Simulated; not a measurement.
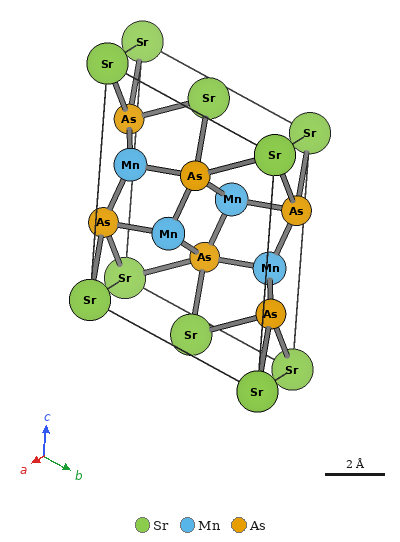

**Figure 1.** The structure as given in the input (ball-and-stick view of the reduced cell, seen slightly off an axis). Near neighbours in the crystal (not all of them lie inside the picture): Sr has 6 As at 3.03 Å; Mn has 4 As at 2.31 to 2.36 Å; As has 4 Mn at 2.31 to 2.36 Å and 3 Sr at 3.03 Å.

**Single-point calculation of SrMn2As2 (part 1 of 2)**

The run: single-point calculation of SrMn2As2 (P-3m1, 10 atoms in the cell). Method and program: DFT LDA, scalar-relativistic, plane waves, PAW, spin-polarised.

Figures and captions count atoms from 1; the log counts them from 0 in places.

**What the program printed**
```
basis.fft_grid_basis auto: the FFT boxes are laid along the combinations [[1, 0, 1], [0, 1, 1], [0, 0, 1]] of the cell's own vectors, 6.692, 3.863 and 8.162 Å long. The dense box has 45×27×60 points. Along the cell's own vectors, as sized, it would have 60×60×60, 2.96 times as many. Of the 8 symmetry operations that the crystal satisfies within crystal.symmetry.tolerance (time reversal apart; of a slab, those that keep its plane) the dense box along the cell's own vectors carries 8, and the one as laid loses 6 of those. basis.fft_grid_basis: typed keeps the cell's own vectors: state it where this run's energies or levels are differenced outside the engine with another run's, or held beside a run that keeps those vectors.
Engine: dft, x86_64-unknown-linux-gnu
Pseudopotentials: kind: paw
Pseudopotential: Sr, paw, valence charge 10, recommended cutoff 420 eV (normal), Sr.paw
Pseudopotential: Mn, paw, valence charge 15, recommended cutoff 420 eV (normal), Mn.paw
Pseudopotential: As, paw, valence charge 15, recommended cutoff 420 eV (normal), As.paw
Functional definition: SPW92
  exchange = slater_x
  correlation = pw_c
Crystal: 10 atoms, lattice volume = 185.879 Å³
Basis set: ecut = 420 eV, 3637 PW (Γ), FFT grids on a1+a3, a2+a3, a3
Bands: 93, of which v1, the nominal top of the filled ones, is band 70 counted from 1 (69 counted from 0)
Symmetry: 8 space group operations
Space group: P-3m1 (ITA 164), of the structure as read, at distance tolerance 5.7e-5 Å
Magnetic group: BNS 164.85 (UNI 1315), of the structure as read, at distance tolerance 5.7e-5 Å
k-points: 282 of 1000
Non-local potential: Sr, projectors of the file, l = 0: 3, l = 1: 2, l = 2: 2
Non-local potential: Mn, projectors of the file, l = 0: 3, l = 1: 2, l = 2: 3, l = 3: 1
Non-local potential: As, projectors of the file, l = 0: 2, l = 1: 2, l = 2: 3, l = 3: 1
PAW form: soft (Blöchl's): semilocal exchange-correlation on the pseudo side does not see the compensation charge
PAW frozen core: Sr, regenerated for the run's functional, and the local potential with it (the file was generated under x = pbe(κ = 0.804, μ = 0.2195149727645171), c = pbe(β = 0.06672455060314922))
PAW frozen core: Mn, regenerated for the run's functional, and the local potential with it (the file was generated under x = pbe(κ = 0.804, μ = 0.2195149727645171), c = pbe(β = 0.06672455060314922))
PAW frozen core: As, regenerated for the run's functional, and the local potential with it (the file was generated under x = pbe(κ = 0.804, μ = 0.2195149727645171), c = pbe(β = 0.06672455060314922))
PAW one-centre angular grid: Sr, 110 points (default); XC on 64 Gauss nodes
PAW one-centre angular grid: Mn, 590 points (default); XC on 64 Gauss nodes
PAW one-centre angular grid: As, 590 points (default); XC on 64 Gauss nodes
Initial density: superposition of atomic densities (chi_scale 0.1, normalization cell, long waves kept (reshape's long-wave potential 0.11 eV rms))
Starting moments: Σ|m| = 14 μB on 4 of 10 sites
Initial wavefunctions: pseudopotential atomic-orbital guess
Functional: x = slater, c = lda
SCF iter   1: F=—  HF=-41355.027804 eV  |F-HF|=—  |Δ(HF+E_count)|=         —  Δρ=7.10e-2 (↑2.54e-2 ↓7.10e-2)  dr2=1.45e1  dr2_m=2.12e0  M=9.704 μB ∫|m|=11.154 μB  β_m=0.30  ethr=3.10e-3  ⟨swp⟩=7.3  Hψ=226537  notcnv=0  defer=557
preconditioner: auto → Kerker (q_TF=auto, 2.602 Å⁻¹)  [metal: Δε(μ)=0.001 eV  Ē_g=9.861 eV  σ=0.050 eV  W_gap=0.01  n_scr=62 (ndim 8)  ℏωp=21.8 eV  f_vac=0.000  D(μ)=7.93/eV (n_scr^D=68)]
spin=Collinear: Kerker preconditioning applied to the charge; magnetization (m = ρ↑ − ρ↓) channel mixes plain (no charge-response kernel on spin).
SCF iter   2: F=—  HF=-41353.226809 eV  |F-HF|=—  |Δ(HF+E_count)|=    1.80e0  Δρ=4.46e-2 (↑4.46e-2 ↓3.38e-2)  dr2=5.30e0  dr2_m=2.10e0  M=10.136 μB ∫|m|=11.416 μB  β_m=0.30  ethr=3.10e-3  ⟨swp⟩=3.1  Hψ=84851  notcnv=0  defer=7148
Mixer restart at iter 2: flushing history
spin-set hold released at iteration 2 (the charge has settled, or the pull on large starting moments outlasts its swing): the magnetisation degrees of freedom join the quasi-Newton model from the next iteration; the mixer history was flushed
SCF iter   3: F=—  HF=-41352.890840 eV  |F-HF|=—  |Δ(HF+E_count)|=   3.36e-1  Δρ=3.30e-2 (↑3.01e-2 ↓3.30e-2)  dr2=2.72e0  dr2_m=1.41e0  M=9.742 μB ∫|m|=11.025 μB  β_m=0.65  ethr=3.10e-3  ⟨swp⟩=2.0  Hψ=52290  notcnv=0  defer=7146
SCF iter   4: F=—  HF=-41353.407739 eV  |F-HF|=—  |Δ(HF+E_count)|=   5.17e-1  Δρ=5.29e-2 (↑5.29e-2 ↓1.34e-2)  dr2=9.50e0  dr2_m=7.14e-1  M=8.342 μB ∫|m|=9.407 μB  β_m=0.24  ethr=1.95e-3  ⟨swp⟩=3.1  Hψ=74458  notcnv=0  defer=7146  recentre
SCF iter   5: F=—  HF=-41352.589926 eV  |F-HF|=—  |Δ(HF+E_count)|=   8.18e-1  Δρ=1.89e-2 (↑1.51e-2 ↓1.89e-2)  dr2=6.52e-1  dr2_m=4.29e-1  M=8.832 μB ∫|m|=10.036 μB  β_m=0.53  ethr=1.95e-3  ⟨swp⟩=3.0  Hψ=80730  notcnv=0  defer=7042
SCF iter   6: F=—  HF=-41352.536614 eV  |F-HF|=—  |Δ(HF+E_count)|=   5.33e-2  Δρ=3.49e-3 (↑3.49e-3 ↓2.52e-3)  dr2=2.10e-2  dr2_m=1.12e-2  M=7.784 μB ∫|m|=8.789 μB  β_m=0.58  ethr=4.66e-4  ⟨swp⟩=3.0  Hψ=72631  notcnv=0  defer=7036
SCF iter   7: F=—  HF=-41352.537727 eV  |F-HF|=—  |Δ(HF+E_count)|=   1.11e-3  Δρ=1.18e-3 (↑6.25e-4 ↓1.18e-3)  dr2=3.36e-3  dr2_m=4.64e-4  M=7.658 μB ∫|m|=8.618 μB  β_m=0.78  ethr=1.50e-5  ⟨swp⟩=2.5  Hψ=86371  notcnv=0  defer=7031
SCF iter   8: F=—  HF=-41352.537716 eV  |F-HF|=—  |Δ(HF+E_count)|=   1.11e-5  Δρ=3.38e-4 (↑3.38e-4 ↓2.72e-4)  dr2=5.43e-4  dr2_m=1.95e-5  M=7.626 μB ∫|m|=8.569 μB  β_m=0.71  ethr=2.40e-6  ⟨swp⟩=2.1  Hψ=75315  notcnv=0  defer=7031
SCF iter   9: F=—  HF=-41352.537414 eV  |F-HF|=—  |Δ(HF+E_count)|=   3.02e-4  Δρ=1.10e-4 (↑9.80e-5 ↓1.10e-4)  dr2=9.85e-5  dr2_m=5.67e-7  M=7.625 μB ∫|m|=8.568 μB  β_m=0.82  ethr=3.88e-7  ⟨swp⟩=2.0  Hψ=75823  notcnv=0  defer=7031
SCF iter  10: F=—  HF=-41352.537107 eV  |F-HF|=—  |Δ(HF+E_count)|=   3.07e-4  Δρ=1.19e-4 (↑1.19e-4 ↓7.77e-5)  dr2=1.08e-4  dr2_m=9.16e-7  M=7.626 μB ∫|m|=8.570 μB  β_m=0.88  ethr=7.04e-8  ⟨swp⟩=1.7  Hψ=52976  notcnv=0  defer=7031
SCF iter  11: F=—  HF=-41352.537098 eV  |F-HF|=—  |Δ(HF+E_count)|=   8.57e-6  Δρ=1.23e-5 (↑1.23e-5 ↓1.15e-5)  dr2=2.84e-6  dr2_m=1.51e-8  M=7.626 μB ∫|m|=8.570 μB  β_m=0.94  ethr=7.04e-8  ⟨swp⟩=2.0  Hψ=51803  notcnv=0  defer=7031
SCF iter  12: F=—  HF=-41352.537098 eV  |F-HF|=—  |Δ(HF+E_count)|=   3.70e-7  Δρ=7.15e-6 (↑5.58e-6 ↓7.15e-6)  dr2=6.59e-7  dr2_m=8.72e-9  M=7.626 μB ∫|m|=8.570 μB  β_m=0.95  ethr=2.03e-9  ⟨swp⟩=2.0  Hψ=56936  notcnv=0  defer=7031
SCF iter  13: F=—  HF=-41352.537098 eV  |F-HF|=—  |Δ(HF+E_count)|=   5.44e-8  Δρ=8.92e-6 (↑8.92e-6 ↓7.06e-6)  dr2=6.53e-7  dr2_m=2.04e-9  M=7.627 μB ∫|m|=8.570 μB  β_m=0.83  ethr=4.71e-10  ⟨swp⟩=2.0  Hψ=57599  notcnv=0  defer=7031
SCF iter  14: F=-41352.537098 eV  HF=-41352.537098 eV  |F-HF|=1.20e-8  |Δ(HF+E_count)|=   5.84e-8  Δρ=1.32e-6 (↑1.04e-6 ↓1.32e-6)  dr2=1.89e-8  dr2_m=3.64e-10  M=7.627 μB ∫|m|=8.570 μB  ethr=7.14e-11  ⟨swp⟩=10.9  Hψ=268095  notcnv=0
SCF 1 converged in 14 iterations: F = -41352.537098 eV  dr2 = 1.89e-8
  greatest PAW one-centre occupation: 1.002 electrons in one spin orbital (limit 2), on the Mn atom at site 7 (counted from 0), in its partial waves of l = 1
```

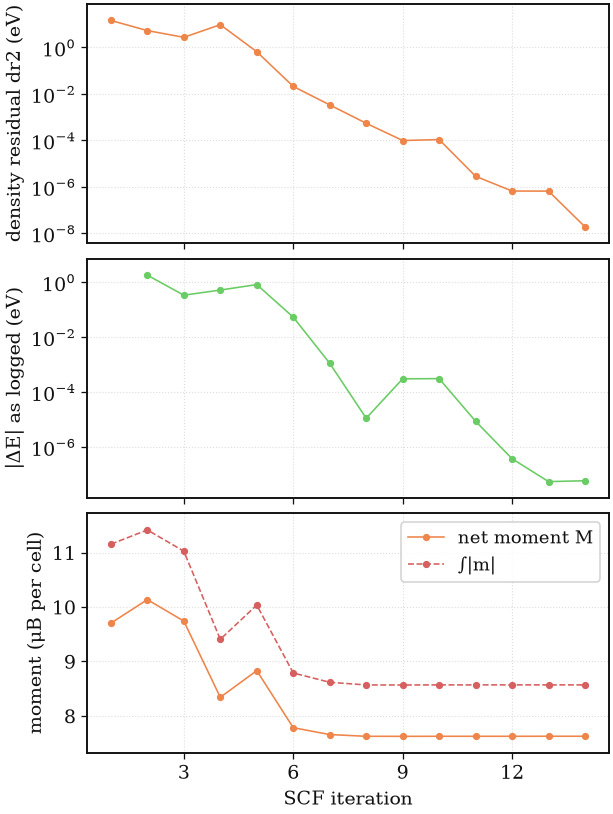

**Figure 2.** Convergence of the self-consistent field: density residual dr2, size of the energy change and magnetic moment against the SCF iteration. The residual comes down, with one marked jump up, by a factor of about 3, at step 4. The net moment goes from 9.7 to 7.6 μB per cell.

```
SCF converged after 14 iterations
Magnetization: 7.6268 μB (73.8134 up, 66.1866 down)
Absolute magnetization: 8.5596 μB (∫|ρ↑−ρ↓|, with the PAW one-centre terms)
Spin contamination: 0.2397 ħ² per cell (⟨S²⟩ above its minimum at these occupations)
Per-site moments (μB) at R_I (Å): [(-0.008191007661723976, 1.2499602883967527), (1.8412993331654632, 0.9541834675823796), (1.841299333165464, 0.9541834675823802), (-0.06134805245023793, 0.9541834675823796), (-0.06134805245023849, 0.9541834675823802), (-0.008191007661723702, 1.2499602883967529), (1.8412993331654637, 0.95418346758238), (1.8412993331654641, 0.9541834675823807), (-0.06134805245023845, 0.95418346758238), (-0.061348052450238715, 0.9541834675823807)]
Free energy (F): -41352.537098 eV
Harris-Foulkes:  -41352.537098 eV  (|F-HF|=1.20e-8)
Internal energy: -41352.528434 eV  (E = F + TS)
E sigma→0 (E₀):  -41352.532766 eV
Entropy (-TS):   -0.008664 eV (-0.866 meV/atom)
Fermi energy:    12.383128 eV
--- Per-component energies (eV) ---
  E_band       = -1983.410847
  E_kinetic    = 2155.684927
  E_local      = -19671.737249  (includes V_loc(G=0)·N_el)
  E_nonlocal   = -1259.184341
  E_hartree    = 9207.798835
  E_xc         = -1121.208943
  E_vxc        = -1237.069774  (∫ρ·V_xc dr)
  E_paw        = -17186.006812  (= ΣΔE_a)
  E_vpaw       = -386.707098  (= ΣTr[D̂ρ^β])
  E_aug_tail   = -0.000008  (compensation charges beyond the density's cutoff)
  E_ewald      = -13488.299845
  E_core_change = 10.425003  (= ΣΔE_core)
  E_smearing   = -0.008664  (= −TS)
  E_closure    = -0.000000  (closes the sum)
  Σ components = -41352.537098   (vs F -41352.537098, Δ=0.00e0)
--- Forces (eV/Å), atoms counted from 1 ---
  atom   1  Sr     0.00000000     0.00000000     0.00000000
  atom   2  Mn    -0.00000000    -0.00152374     0.00117738
  atom   3  Mn     0.00000000     0.00152374    -0.00117738
  atom   4  As    -0.00000000    -0.00015501     0.00770135
  atom   5  As     0.00000000     0.00015501    -0.00770135
  atom   6  Sr     0.00000000     0.00000000     0.00000000
  atom   7  Mn    -0.00000000    -0.00152374     0.00117738
  atom   8  Mn     0.00000000     0.00152374    -0.00117738
  atom   9  As    -0.00000000    -0.00015501     0.00770135
  atom  10  As     0.00000000     0.00015501    -0.00770135
  max |Σ_I F_I| component: 1.73e-18 eV/Å
--- Stress (GPa, compression-positive) ---
       -0.039687       0.000000       0.000000
        0.000000       0.006612       0.007345
        0.000000       0.007345       0.017342
  P = ⅓ Tr σ = -0.0052 GPa (-0.052 kbar)
--- Band table (eV; the first three rows and the last of 564) ---
```

Cost: a run of the LDA single point behind this (10 atoms in its input) took 7.6 min of wall time on 4 threads of Arm Neoverse N1, with a peak memory of 5 GiB. Command: `dft run input.yaml --threads 4 --pin off --max-ram 10240MiB --backend cpu --events-out ev --progress --plain --runs-dir out`. The host was shared, so the time is rough. The program was a development build.
